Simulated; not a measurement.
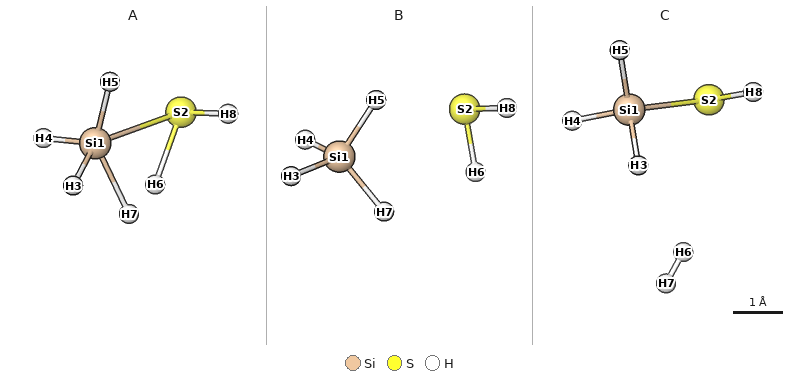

Three geometries of SiH6S: a saddle point and the two minima that it joins, in shuffled order. The picture is a ball-and-stick view, seen at a tilt. Sticks join atoms that are closer than about 1.2 times the sum of their covalent radii (a little more with hydrogen).

Stationary points at PBE0-D4/def2-TZVP, single-point energies with CCSD(T)/CBS, PBE-D4, wB97M-V (def2-TZVPP where no basis is named). The energies are electronic, without zero-point or thermal terms, and both ends are the minima reached downhill from the saddle, with any fragments still in contact. CCSD(T)/CBS stands for a frozen-core estimate: MP2 correlation extrapolated from def2-TZVPP and def2-QZVPP, CCSD(T) minus MP2 from the smaller set.

Which frame is the transition state, what reaction does it lead through, and what barrier is to be expected?

Answer. Frame A is the saddle point. Counted by bonded pieces, C holds H₂ + SiH₄S and B holds H₂S + SiH₄. From C over the saddle to B, bonds form: Si1–H7 (3.90 → 1.71 → 1.48 Å), S2–H6 (3.19 → 1.68 → 1.34 Å). Bonds break: Si1–S2 (2.14 → 2.51 → 3.74 Å), H6–H7 (0.75 → 0.99 → 3.25 Å). The saddle has one imaginary mode, 1280i cm⁻¹. With CCSD(T)/CBS the barrier is 2.57 eV from C and 2.25 eV from B, and B lies 0.32 eV above C.

```tsv
level	barrier from C (eV)	barrier from B (eV)	B less C (eV)
CCSD(T)/CBS	2.57	2.25	0.32
PBE-D4	2.10	1.76	0.35
wB97M-V	2.52	2.23	0.29
```

Against CCSD(T)/CBS, wB97M-V comes closest on the barrier from C (−0.05 eV) and PBE-D4 misses most (−0.47 eV).

Limits of the set-up: the start holds two separate molecules, 3.1 Å apart at their closest, whose relative position is a soft coordinate.

Wall times with 8 atoms in the input, where recorded: PBE-D4/def2-TZVPP (3 runs), 1.1 to 1.4 s each; wB97M-V/def2-TZVPP (3 runs), 5.5 to 6 s each; PBE0-D4/def2-TZVP vibrational analysis (3 runs), 41 to 46 s each. They ran on 2 threads of Arm Neoverse V2. Launch command: `dft run in.yaml --threads 2 --pin off --events-out ev --progress --plain --max-ram 4352MiB`. Each time covers all that its run computed. The hosts were shared, and the program was a development build.
